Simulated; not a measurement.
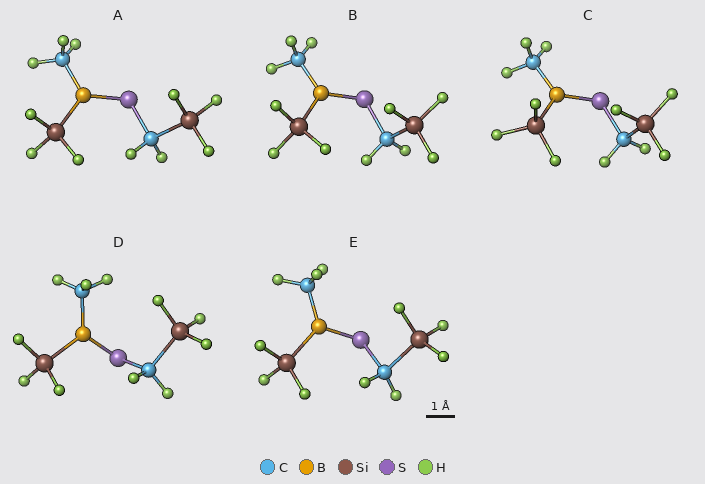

5 geometries from one relaxation of C₂H₁₁BSSi₂, in shuffled order. Style: ball-and-stick. Shown face on.

The run was meant to prepare an end point of a later path (hydrogen shift) calculation, from a guessed geometry; whether the relaxed structure still is that end point isn't judged here.

Level of theory: RKS PBE-D4/6-31G*. Set-up: no spin polarisation; force threshold 0.02 eV/Å; at most 50 steps.

**Order the frames from highest to lowest energy.**

D, E, A, B, C. They are steps 0, 6, 11, 21, 40, at +32.8 kcal/mol, +8.68 kcal/mol, +1.59 kcal/mol, +0.36 kcal/mol relative to the last. The atom that moves furthest after the best rigid fit is an H atom (2.08 Å). Largest moves by element: H 2.08 Å, S 1.19 Å, C 1.18 Å, Si 1.09 Å, B 0.50 Å. Near-neighbour distances that change, for instance: B–Si 1.917 → 2.030 Å, H–Si 1.442 → 1.506 Å, C–H 1.049 → 1.106 Å, B–S 1.843 → 1.786 Å. Among the angles between lasting bonds that change: B–S–C 98.5° → 108.6°, C–B–S 124.5° → 115.3°, B–C–H 106.2° → 115.1°. Among other motions, groups turn about B–S by about 85°, B–Si by about 70°. After 38 accepted moves (40 points after the start) the energy has fallen by 32.8 kcal/mol. Largest force component: 3.4 eV/Å at the start, 0.0091 eV/Å at the end. The line search rejected the trial steps at points 35, 36 of the run, counted from 0. The forces were under the threshold at step 30 (counted from 0), but the run went on from there. Cost: 62 s on 2 threads of AMD EPYC 9R45 96-Core Processor (Zen 5), with other jobs on the host, peak memory 0.21 GiB.
